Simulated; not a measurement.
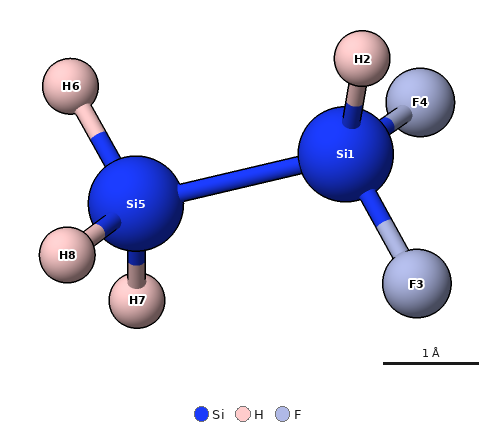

The starting structure (ball-and-stick view, seen at a tilt; atoms are numbered from 1 in the order of the input).

# Run report: Si2H4F2, molecular dynamics (part 1 of 4)

- system: Si2H4F2
- method: RKS B3LYP-D4/def2-SVP

It belongs to a series of runs on one base structure; here: dynamics from the start. Figures and captions count atoms from 1; the log counts them from 0 in places.

## What the program printed
```
Engine: dft, x86_64-unknown-linux-gnu
Functional definition: B3LYP
  parameter a0 = 0.2
  parameter ax = 0.72
  parameter ac = 0.81
  exchange = (1 - a0 - ax)*slater_x + ax*b88_x + a0*exact_x
  correlation = (1 - ac)*vwn_rpa_c + ac*lyp_c
837 factors; integrals over basis functions are off by at most 4.7e-4 eV
mean field evaluation 1: about -21246.1385 eV, gradient 4.1e1 eV
mean field evaluation 2: about -21241.9899 eV, gradient 6.8e1 eV
mean field evaluation 4: about -21248.8346 eV, gradient 7.0e-1 eV
mean field evaluation 8: about -21248.8420 eV, gradient 6.5e-3 eV
mean field -21248.84199255 eV, -780.8805402437 hartree, gradient 4.8e-5 eV, S^2 0.000000; 0 other end points of the search recorded, 0 dependent functions left out
the calculation of the forces begins
reference -21248.84223076 eV, -780.8805489980 hartree; 25, 25 occupied and 59, 59 virtual orbitals, 837 factors
md step     0: t =     0.00 fs  T =    87.5 K  F+E_penalty+E_count = -21249.08679314 eV  E_kin = 0.090482 eV  (22 SCF iters)
these checks for a lower state are left out or cut short: starts, cluster_reference, orbital_swaps, neighbouring_geometries, increment
837 factors; integrals over basis functions are off by at most 4.7e-4 eV
mean field evaluation 16: about -21248.8408 eV, gradient 3.3e-4 eV
mean field -21248.84075352 eV, -780.8804947104 hartree, gradient 9.3e-6 eV, S^2 0.000000; 0 other end points of the search recorded, 0 dependent functions left out
the calculation of the forces begins
reference -21248.84099172 eV, -780.8805034642 hartree; 25, 25 occupied and 59, 59 virtual orbitals, 837 factors
md step     1: t =     0.50 fs  T =    80.7 K  F+E_penalty+E_count = -21249.08566888 eV  E_kin = 0.083477 eV  (22 SCF iters)
[... from here on the SCF iterations and repeated set-up lines of each step are left out, up to the last step ...]
md step     2: t =     1.00 fs  T =    77.4 K  F+E_penalty+E_count = -21249.08247404 eV  E_kin = 0.079989 eV  (22 SCF iters)
md step     3: t =     1.50 fs  T =    78.2 K  F+E_penalty+E_count = -21249.07736630 eV  E_kin = 0.080852 eV  (22 SCF iters)
md step     4: t =     2.00 fs  T =    64.4 K  F+E_penalty+E_count = -21249.07109110 eV  E_kin = 0.066551 eV  (22 SCF iters)
md step     5: t =     2.50 fs  T =    66.2 K  F+E_penalty+E_count = -21249.06467066 eV  E_kin = 0.068474 eV  (21 SCF iters)
md step     6: t =     3.00 fs  T =    79.4 K  F+E_penalty+E_count = -21249.05795995 eV  E_kin = 0.082130 eV  (21 SCF iters)
md step     7: t =     3.50 fs  T =    89.4 K  F+E_penalty+E_count = -21249.05124720 eV  E_kin = 0.092436 eV  (21 SCF iters)
md step     8: t =     4.00 fs  T =    76.3 K  F+E_penalty+E_count = -21249.04464755 eV  E_kin = 0.078886 eV  (21 SCF iters)
md step     9: t =     4.50 fs  T =    75.7 K  F+E_penalty+E_count = -21249.03942907 eV  E_kin = 0.078300 eV  (21 SCF iters)
md step    10: t =     5.00 fs  T =    73.4 K  F+E_penalty+E_count = -21249.03578726 eV  E_kin = 0.075949 eV  (21 SCF iters)
md step    11: t =     5.50 fs  T =    63.6 K  F+E_penalty+E_count = -21249.03348733 eV  E_kin = 0.065789 eV  (21 SCF iters)
md step    12: t =     6.00 fs  T =    62.8 K  F+E_penalty+E_count = -21249.03234549 eV  E_kin = 0.064911 eV  (21 SCF iters)
md step    13: t =     6.50 fs  T =    65.1 K  F+E_penalty+E_count = -21249.03153106 eV  E_kin = 0.067268 eV  (21 SCF iters)
md step    14: t =     7.00 fs  T =    56.5 K  F+E_penalty+E_count = -21249.03075929 eV  E_kin = 0.058388 eV  (21 SCF iters)
md step    15: t =     7.50 fs  T =    54.3 K  F+E_penalty+E_count = -21249.02985644 eV  E_kin = 0.056138 eV  (21 SCF iters)
md step    16: t =     8.00 fs  T =    62.5 K  F+E_penalty+E_count = -21249.02791161 eV  E_kin = 0.064678 eV  (21 SCF iters)
md step    17: t =     8.50 fs  T =    76.2 K  F+E_penalty+E_count = -21249.02499406 eV  E_kin = 0.078746 eV  (21 SCF iters)
md step    18: t =     9.00 fs  T =    75.9 K  F+E_penalty+E_count = -21249.02151254 eV  E_kin = 0.078534 eV  (21 SCF iters)
md step    19: t =     9.50 fs  T =    68.7 K  F+E_penalty+E_count = -21249.01711372 eV  E_kin = 0.071042 eV  (22 SCF iters)
md step    20: t =    10.00 fs  T =    76.4 K  F+E_penalty+E_count = -21249.01224512 eV  E_kin = 0.078978 eV  (23 SCF iters)
md step    21: t =    10.50 fs  T =    63.5 K  F+E_penalty+E_count = -21249.00716229 eV  E_kin = 0.065633 eV  (22 SCF iters)
md step    22: t =    11.00 fs  T =    52.3 K  F+E_penalty+E_count = -21249.00328729 eV  E_kin = 0.054098 eV  (21 SCF iters)
md step    23: t =    11.50 fs  T =    51.8 K  F+E_penalty+E_count = -21249.00273754 eV  E_kin = 0.053518 eV  (21 SCF iters)
md step    24: t =    12.00 fs  T =    52.0 K  F+E_penalty+E_count = -21249.00496464 eV  E_kin = 0.053790 eV  (21 SCF iters)
md step    25: t =    12.50 fs  T =    49.9 K  F+E_penalty+E_count = -21249.00771483 eV  E_kin = 0.051633 eV  (21 SCF iters)
md step    26: t =    13.00 fs  T =    46.7 K  F+E_penalty+E_count = -21249.01089138 eV  E_kin = 0.048320 eV  (21 SCF iters)
md step    27: t =    13.50 fs  T =    54.6 K  F+E_penalty+E_count = -21249.01538889 eV  E_kin = 0.056459 eV  (21 SCF iters)
md step    28: t =    14.00 fs  T =    66.4 K  F+E_penalty+E_count = -21249.02095300 eV  E_kin = 0.068614 eV  (21 SCF iters)
md step    29: t =    14.50 fs  T =    73.9 K  F+E_penalty+E_count = -21249.02631169 eV  E_kin = 0.076413 eV  (22 SCF iters)
md step    30: t =    15.00 fs  T =    78.8 K  F+E_penalty+E_count = -21249.03111033 eV  E_kin = 0.081478 eV  (22 SCF iters)
md step    31: t =    15.50 fs  T =    75.5 K  F+E_penalty+E_count = -21249.03520876 eV  E_kin = 0.078022 eV  (22 SCF iters)
md step    32: t =    16.00 fs  T =    90.8 K  F+E_penalty+E_count = -21249.03907732 eV  E_kin = 0.093909 eV  (22 SCF iters)
md step    33: t =    16.50 fs  T =   103.4 K  F+E_penalty+E_count = -21249.04220967 eV  E_kin = 0.106889 eV  (22 SCF iters)
md step    34: t =    17.00 fs  T =   108.8 K  F+E_penalty+E_count = -21249.04391457 eV  E_kin = 0.112548 eV  (22 SCF iters)
md step    35: t =    17.50 fs  T =    92.3 K  F+E_penalty+E_count = -21249.04342087 eV  E_kin = 0.095439 eV  (22 SCF iters)
md step    36: t =    18.00 fs  T =    97.4 K  F+E_penalty+E_count = -21249.04134774 eV  E_kin = 0.100770 eV  (22 SCF iters)
md step    37: t =    18.50 fs  T =   114.4 K  F+E_penalty+E_count = -21249.03926421 eV  E_kin = 0.118290 eV  (22 SCF iters)
md step    38: t =    19.00 fs  T =   119.5 K  F+E_penalty+E_count = -21249.03646504 eV  E_kin = 0.123577 eV  (22 SCF iters)
md step    39: t =    19.50 fs  T =    92.2 K  F+E_penalty+E_count = -21249.03356521 eV  E_kin = 0.095388 eV  (22 SCF iters)
md step    40: t =    20.00 fs  T =    90.5 K  F+E_penalty+E_count = -21249.03163150 eV  E_kin = 0.093543 eV  (21 SCF iters)
md step    41: t =    20.50 fs  T =    85.6 K  F+E_penalty+E_count = -21249.03102430 eV  E_kin = 0.088500 eV  (21 SCF iters)
md step    42: t =    21.00 fs  T =    90.7 K  F+E_penalty+E_count = -21249.03235978 eV  E_kin = 0.093798 eV  (23 SCF iters)
md step    43: t =    21.50 fs  T =    92.1 K  F+E_penalty+E_count = -21249.03456503 eV  E_kin = 0.095224 eV  (22 SCF iters)
md step    44: t =    22.00 fs  T =    96.5 K  F+E_penalty+E_count = -21249.03649810 eV  E_kin = 0.099768 eV  (22 SCF iters)
md step    45: t =    22.50 fs  T =   108.5 K  F+E_penalty+E_count = -21249.03766872 eV  E_kin = 0.112180 eV  (22 SCF iters)
md step    46: t =    23.00 fs  T =   109.9 K  F+E_penalty+E_count = -21249.03817039 eV  E_kin = 0.113623 eV  (22 SCF iters)
md step    47: t =    23.50 fs  T =    88.7 K  F+E_penalty+E_count = -21249.03715734 eV  E_kin = 0.091712 eV  (22 SCF iters)
md step    48: t =    24.00 fs  T =    81.1 K  F+E_penalty+E_count = -21249.03471280 eV  E_kin = 0.083868 eV  (22 SCF iters)
md step    49: t =    24.50 fs  T =    74.6 K  F+E_penalty+E_count = -21249.03147720 eV  E_kin = 0.077185 eV  (21 SCF iters)
md step    50: t =    25.00 fs  T =    83.3 K  F+E_penalty+E_count = -21249.02726623 eV  E_kin = 0.086169 eV  (21 SCF iters)
md step    51: t =    25.50 fs  T =    77.4 K  F+E_penalty+E_count = -21249.02245628 eV  E_kin = 0.080026 eV  (21 SCF iters)
md step    52: t =    26.00 fs  T =    86.3 K  F+E_penalty+E_count = -21249.01775842 eV  E_kin = 0.089249 eV  (21 SCF iters)
md step    53: t =    26.50 fs  T =    83.5 K  F+E_penalty+E_count = -21249.01330876 eV  E_kin = 0.086313 eV  (21 SCF iters)
md step    54: t =    27.00 fs  T =    96.2 K  F+E_penalty+E_count = -21249.00928714 eV  E_kin = 0.099455 eV  (21 SCF iters)
md step    55: t =    27.50 fs  T =    93.3 K  F+E_penalty+E_count = -21249.00595161 eV  E_kin = 0.096512 eV  (22 SCF iters)
md step    56: t =    28.00 fs  T =    88.9 K  F+E_penalty+E_count = -21249.00320820 eV  E_kin = 0.091883 eV  (21 SCF iters)
md step    57: t =    28.50 fs  T =    98.2 K  F+E_penalty+E_count = -21249.00109659 eV  E_kin = 0.101502 eV  (21 SCF iters)
md step    58: t =    29.00 fs  T =    94.4 K  F+E_penalty+E_count = -21249.00002215 eV  E_kin = 0.097596 eV  (21 SCF iters)
md step    59: t =    29.50 fs  T =   110.8 K  F+E_penalty+E_count = -21249.00019949 eV  E_kin = 0.114593 eV  (21 SCF iters)
md step    60: t =    30.00 fs  T =   106.7 K  F+E_penalty+E_count = -21249.00109300 eV  E_kin = 0.110349 eV  (22 SCF iters)
md step    61: t =    30.50 fs  T =   101.7 K  F+E_penalty+E_count = -21249.00249800 eV  E_kin = 0.105121 eV  (22 SCF iters)
md step    62: t =    31.00 fs  T =    89.6 K  F+E_penalty+E_count = -21249.00351747 eV  E_kin = 0.092667 eV  (21 SCF iters)
md step    63: t =    31.50 fs  T =    91.7 K  F+E_penalty+E_count = -21249.00398584 eV  E_kin = 0.094811 eV  (22 SCF iters)
md step    64: t =    32.00 fs  T =    98.9 K  F+E_penalty+E_count = -21249.00475999 eV  E_kin = 0.102307 eV  (23 SCF iters)
md step    65: t =    32.50 fs  T =    92.6 K  F+E_penalty+E_count = -21249.00524121 eV  E_kin = 0.095722 eV  (22 SCF iters)
md step    66: t =    33.00 fs  T =    91.2 K  F+E_penalty+E_count = -21249.00422729 eV  E_kin = 0.094356 eV  (22 SCF iters)
md step    67: t =    33.50 fs  T =    86.4 K  F+E_penalty+E_count = -21249.00200204 eV  E_kin = 0.089325 eV  (22 SCF iters)
md step    68: t =    34.00 fs  T =    85.3 K  F+E_penalty+E_count = -21249.00036022 eV  E_kin = 0.088165 eV  (22 SCF iters)
md step    69: t =    34.50 fs  T =    89.7 K  F+E_penalty+E_count = -21248.99956079 eV  E_kin = 0.092798 eV  (22 SCF iters)
md step    70: t =    35.00 fs  T =    88.4 K  F+E_penalty+E_count = -21248.99961560 eV  E_kin = 0.091390 eV  (22 SCF iters)
md step    71: t =    35.50 fs  T =    87.3 K  F+E_penalty+E_count = -21249.00079935 eV  E_kin = 0.090288 eV  (22 SCF iters)
md step    72: t =    36.00 fs  T =    97.7 K  F+E_penalty+E_count = -21249.00401209 eV  E_kin = 0.101009 eV  (22 SCF iters)
md step    73: t =    36.50 fs  T =   103.7 K  F+E_penalty+E_count = -21249.00902221 eV  E_kin = 0.107278 eV  (22 SCF iters)
md step    74: t =    37.00 fs  T =   119.4 K  F+E_penalty+E_count = -21249.01429012 eV  E_kin = 0.123484 eV  (22 SCF iters)
md step    75: t =    37.50 fs  T =   125.4 K  F+E_penalty+E_count = -21249.01762415 eV  E_kin = 0.129646 eV  (25 SCF iters)
md step    76: t =    38.00 fs  T =   129.8 K  F+E_penalty+E_count = -21249.01798209 eV  E_kin = 0.134186 eV  (25 SCF iters)
md step    77: t =    38.50 fs  T =   128.2 K  F+E_penalty+E_count = -21249.01655382 eV  E_kin = 0.132588 eV  (25 SCF iters)
md step    78: t =    39.00 fs  T =   130.5 K  F+E_penalty+E_count = -21249.01386926 eV  E_kin = 0.134983 eV  (22 SCF iters)
md step    79: t =    39.50 fs  T =   116.5 K  F+E_penalty+E_count = -21249.01070562 eV  E_kin = 0.120481 eV  (22 SCF iters)
md step    80: t =    40.00 fs  T =   101.1 K  F+E_penalty+E_count = -21249.00813897 eV  E_kin = 0.104567 eV  (22 SCF iters)
md step    81: t =    40.50 fs  T =   103.5 K  F+E_penalty+E_count = -21249.00726120 eV  E_kin = 0.107025 eV  (21 SCF iters)
md step    82: t =    41.00 fs  T =   106.8 K  F+E_penalty+E_count = -21249.00871414 eV  E_kin = 0.110460 eV  (21 SCF iters)
md step    83: t =    41.50 fs  T =   113.0 K  F+E_penalty+E_count = -21249.01153246 eV  E_kin = 0.116807 eV  (21 SCF iters)
md step    84: t =    42.00 fs  T =   121.6 K  F+E_penalty+E_count = -21249.01427233 eV  E_kin = 0.125765 eV  (22 SCF iters)
md step    85: t =    42.50 fs  T =   114.2 K  F+E_penalty+E_count = -21249.01558492 eV  E_kin = 0.118087 eV  (23 SCF iters)
md step    86: t =    43.00 fs  T =   115.0 K  F+E_penalty+E_count = -21249.01575764 eV  E_kin = 0.118956 eV  (22 SCF iters)
md step    87: t =    43.50 fs  T =   112.5 K  F+E_penalty+E_count = -21249.01579385 eV  E_kin = 0.116317 eV  (22 SCF iters)
md step    88: t =    44.00 fs  T =   127.9 K  F+E_penalty+E_count = -21249.01455536 eV  E_kin = 0.132230 eV  (22 SCF iters)
md step    89: t =    44.50 fs  T =   122.2 K  F+E_penalty+E_count = -21249.01136803 eV  E_kin = 0.126387 eV  (22 SCF iters)
md step    90: t =    45.00 fs  T =   130.0 K  F+E_penalty+E_count = -21249.00729513 eV  E_kin = 0.134425 eV  (22 SCF iters)
md step    91: t =    45.50 fs  T =   125.0 K  F+E_penalty+E_count = -21249.00295263 eV  E_kin = 0.129223 eV  (22 SCF iters)
md step    92: t =    46.00 fs  T =   111.4 K  F+E_penalty+E_count = -21248.99771107 eV  E_kin = 0.115204 eV  (22 SCF iters)
md step    93: t =    46.50 fs  T =   122.3 K  F+E_penalty+E_count = -21248.99076611 eV  E_kin = 0.126495 eV  (22 SCF iters)
md step    94: t =    47.00 fs  T =   132.4 K  F+E_penalty+E_count = -21248.98289296 eV  E_kin = 0.136901 eV  (22 SCF iters)
md step    95: t =    47.50 fs  T =   145.0 K  F+E_penalty+E_count = -21248.97616206 eV  E_kin = 0.149899 eV  (22 SCF iters)
md step    96: t =    48.00 fs  T =   134.3 K  F+E_penalty+E_count = -21248.97220088 eV  E_kin = 0.138901 eV  (22 SCF iters)
md step    97: t =    48.50 fs  T =   132.6 K  F+E_penalty+E_count = -21248.97191954 eV  E_kin = 0.137085 eV  (22 SCF iters)
md step    98: t =    49.00 fs  T =   136.4 K  F+E_penalty+E_count = -21248.97632115 eV  E_kin = 0.141053 eV  (21 SCF iters)
md step    99: t =    49.50 fs  T =   160.8 K  F+E_penalty+E_count = -21248.98387906 eV  E_kin = 0.166304 eV  (22 SCF iters)
these checks for a lower state are left out or cut short: starts, cluster_reference, orbital_swaps, neighbouring_geometries, increment
837 factors; integrals over basis functions are off by at most 4.8e-4 eV
mean field -21248.74595571 eV, -780.8770109550 hartree, gradient 9.1e-6 eV, S^2 0.000000; 0 other end points of the search recorded, 0 dependent functions left out
the calculation of the forces begins
reference -21248.74619224 eV, -780.8770196472 hartree; 25, 25 occupied and 59, 59 virtual orbitals, 837 factors
837 factors; integrals over basis functions are off by at most 4.8e-4 eV
mean field evaluation 672: about -21248.7385 eV, gradient 7.2e-1 eV
mean field -21248.74595571 eV, -780.8770109550 hartree, gradient 9.1e-6 eV, S^2 0.000000; 1 other end points of the search recorded, 0 dependent functions left out
the calculation of the forces begins
reference -21248.74619224 eV, -780.8770196472 hartree; 25, 25 occupied and 59, 59 virtual orbitals, 837 factors
md step   100: t =    50.00 fs  T =   169.8 K  F+E_penalty+E_count = -21248.99253401 eV  E_kin = 0.175616 eV  (23 SCF iters)
```

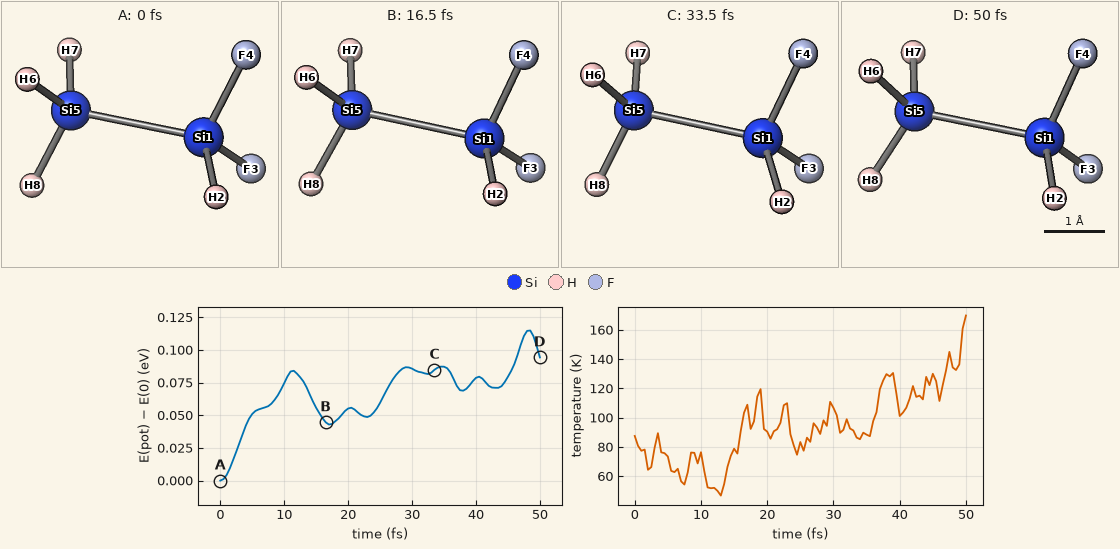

Frames of the molecular dynamics (ball-and-stick, seen at a tilt) above the curves, on which the letters mark them. The trajectory kept here has 101 frames over 50 fs. The temperature starts at 88 K, ranges from 47 to 170 K and averages 110 K over the second half. The potential energy ends 0.094 eV above its first value. After an unweighted best fit of the last frame on the first, the root-mean-square displacement is 0.07 Å.

```
Total energy: -21248.99277053 eV, -780.8860812325 hartree
Atom 0 at     0.042083    -0.024328     0.106822 Å, force    -0.177634    -0.326809    -0.239722 eV/Å
Atom 1 at     0.551305    -0.216994     1.463477 Å, force     0.155407     0.203073     0.437340 eV/Å
Atom 2 at     1.290120     0.292209    -0.869684 Å, force     0.192999     0.318222    -0.057889 eV/Å
Atom 3 at    -1.025118     1.193858     0.060856 Å, force     0.165587     0.180597     0.064666 eV/Å
Atom 4 at    -1.022565    -1.852050    -0.798483 Å, force    -1.304991     0.155382    -0.533189 eV/Å
Atom 5 at    -2.320192    -2.125557    -0.076247 Å, force     0.326370    -0.000219     0.011056 eV/Å
Atom 6 at    -1.416729    -1.550872    -2.216307 Å, force     0.086760     0.135495     0.127583 eV/Å
Atom 7 at    -0.216772    -3.052614    -0.878278 Å, force     0.555501    -0.665742     0.190155 eV/Å
Dipole moment:     0.009152    -0.231717     0.201534 e Å
```

## Trajectory as extended XYZ (Å, eV, eV/Å), 89 of the 101 frames kept, from step=0 to step=100
```
8
Properties=species:S:1:pos:R:3:forces:R:3 step=0 time_fs=0.0 energy=-21249.08679 temperature=87.5
Si    0.0334    0.0149    0.0533    0.0009  -0.0028   0.0139
H     0.6004   -0.0963    1.4227   -0.0016   0.0015  -0.0043
F     1.2496    0.3913   -0.9541   -0.0076   0.0040   0.0002
F    -0.9960    1.2706    0.0472    0.0096  -0.0070  -0.0060
Si   -1.0766   -1.8798   -0.7735   -0.0062  -0.0074  -0.0084
H    -2.2228   -2.2136    0.1211    0.0045   0.0049  -0.0023
H    -1.5783   -1.5966   -2.1483    0.0013  -0.0021   0.0060
H    -0.1307   -3.0330   -0.8117   -0.0010   0.0089   0.0010
8
Properties=species:S:1:pos:R:3:forces:R:3 step=1 time_fs=0.5 energy=-21249.08567 temperature=80.7
Si    0.0340    0.0153    0.0536    0.0317  -0.0387   0.0834
H     0.5974   -0.0974    1.4301   -0.0214   0.0128  -0.0972
F     1.2493    0.3918   -0.9551   -0.0072   0.0022   0.0191
F    -0.9960    1.2693    0.0468   -0.0061   0.0202  -0.0052
Si   -1.0769   -1.8796   -0.7724    0.0360   0.0668  -0.1418
H    -2.2206   -2.2091    0.1158   -0.0777  -0.0330   0.0779
H    -1.5793   -1.6021   -2.1501    0.0072   0.0163   0.0351
H    -0.1323   -3.0286   -0.8226    0.0375  -0.0466   0.0287
8
Properties=species:S:1:pos:R:3:forces:R:3 step=2 time_fs=1.0 energy=-21249.08247 temperature=77.4
Si    0.0348    0.0158    0.0539    0.0445  -0.0743   0.1286
H     0.5929   -0.0983    1.4363   -0.0262   0.0217  -0.1611
F     1.2490    0.3923   -0.9560   -0.0026   0.0014   0.0358
F    -0.9958    1.2681    0.0465   -0.0230   0.0484  -0.0057
Si   -1.0772   -1.8793   -0.7712    0.0758   0.1519  -0.2786
H    -2.2185   -2.2041    0.1106   -0.1629  -0.0722   0.1598
H    -1.5806   -1.6063   -2.1517    0.0156   0.0309   0.0680
H    -0.1339   -3.0238   -0.8329    0.0789  -0.1078   0.0532
8
Properties=species:S:1:pos:R:3:forces:R:3 step=3 time_fs=1.5 energy=-21249.07737 temperature=78.2
Si    0.0354    0.0161    0.0542    0.0388  -0.1034   0.1563
H     0.5865   -0.0983    1.4415   -0.0173   0.0261  -0.1997
F     1.2483    0.3929   -0.9568    0.0080   0.0007   0.0484
F    -0.9955    1.2670    0.0462   -0.0412   0.0750  -0.0084
Si   -1.0774   -1.8791   -0.7700    0.1150   0.2429  -0.4144
H    -2.2170   -2.1990    0.1042   -0.2524  -0.1124   0.2470
H    -1.5818   -1.6102   -2.1529    0.0244   0.0458   0.0952
H    -0.1356   -3.0189   -0.8425    0.1247  -0.1745   0.0756
```

Cost: the B3LYP-D4/def2-SVP dynamics run behind this (8 atoms in its input) took 2.5 min of wall time on one thread of Intel Xeon 6975P-C (Granite Rapids), with a peak memory of 0.17 GiB. Command: `dft run input.yaml --threads 1 --pin off --max-ram 2048MiB --backend cpu --events-out ev --progress --plain --runs-dir out`. The host was shared with other jobs. The program was a development build.
